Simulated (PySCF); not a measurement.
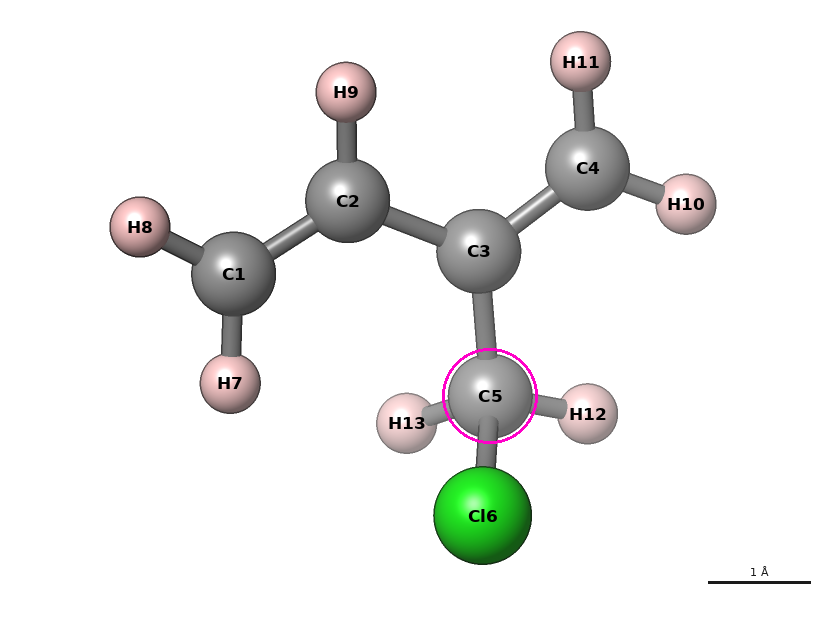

Orthographic view. Atoms fade into the background with distance from the viewer. Computed geometry: PBE0-D3(BJ)/def2-SVP optimisation. No frequency run is at hand to confirm it as a minimum.

> Which atoms are bonded to the circled atom?

The circled atom is C5; it is bonded to C3, Cl6, H12, H13.

> What is the shortest path along bonds from the circled atom to C1?

C5–C3–C2–C1, 3 bonds; through space the two are 3.00 Å apart.

> Of C5 and Cl6, which is nearer the viewer?

Cl6; the bond to C5 points away from the viewer, so it looks shorter than its 1.80 Å.

> Which two atoms are farthest apart in space?

H8 and H10, 5.55 Å.

Run time: the PBE0-D3(BJ)/def2-SVP geometry optimisation behind this (13 atoms in its input) took 24 s of wall time on one thread (processor not recorded).
